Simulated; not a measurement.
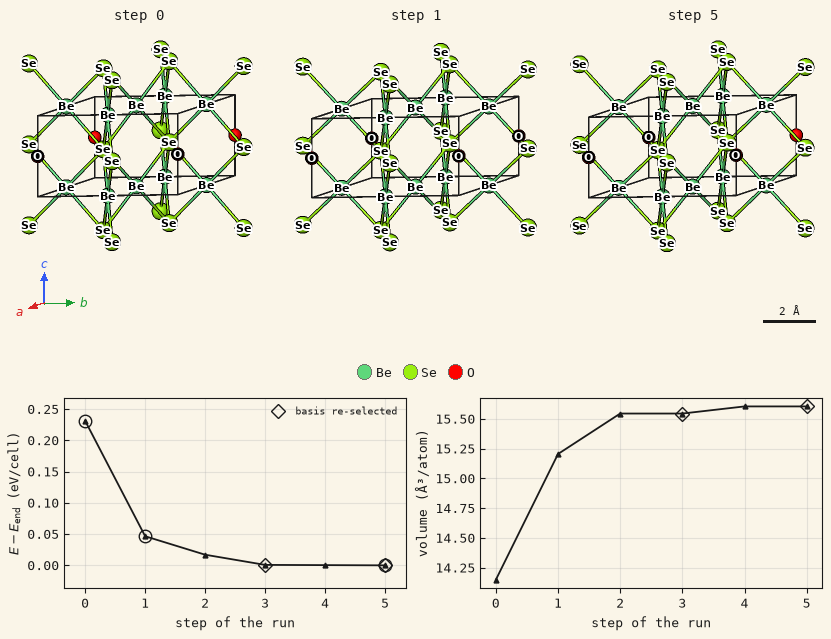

Frames of a relaxation of crystalline Be₃Se₂O (a generated structure, set up in P6/mmm) (coarse preliminary run), marked on the history of the run. The picture is a ball-and-stick view of the cell of the calculation, seen slightly off an axis.

The calculation used an electronic-structure code, DFT PBE, scalar-relativistic, plane waves, PAW. Set-up: plane-wave cutoff 420 eV; k-point mesh 6 × 6 × 6; occupations gaussian; smearing width 0.1 eV; collinear spin; cell and atoms relaxed; force threshold 0.04 eV/Å; at most 70 steps.

> What happens along the run?

No atom moves by more than 0.005 Å relative to the cell. The volume changes by +10.3 %, with a = b 5.528 → 5.816 Å (+5.2 %), c 3.207 → 3.196 Å (−0.4 %). Some distances before and after: Be–Se 2.262 → 2.318 Å. Among the angles between lasting bonds that change: Se–Be–Se 89.7° → 92.8°, Se–Be–Se 90.3° → 87.2°, Be–Se–Be 90.3° → 87.2°. The space group stays P6/mmm (No. 191). After 3 accepted moves (5 points after the start) the energy has fallen by 0.231 eV per cell of the calculation. All forces vanish by symmetry, so only the cell relaxes. Pressure: 6.15 GPa at the start and 0.03 GPa at the end. At 2 points the geometry stayed and the basis and grid were re-selected for the new cell (energy shift of 16.3 meV per cell of the calculation at most each time). Energy changes below include the shifts from bases selected anew. From step 0 to 1: volume +7.5 %, energy −0.185 eV per cell of the calculation. From step 1 to 5: volume +2.6 %, energy −46.6 meV per cell of the calculation.

Run time: the PBE cell relaxation behind this (6 atoms in its input) took 55 s on one thread of Intel Xeon at 2.7 GHz, with a peak memory of 0.47 GiB. The command was `dft run input.yaml --threads 1 --pin off --max-ram 2560MiB --backend cpu --events-out ev --progress --plain --runs-dir out`. The host was shared, so the time is rough. The program was a development build.
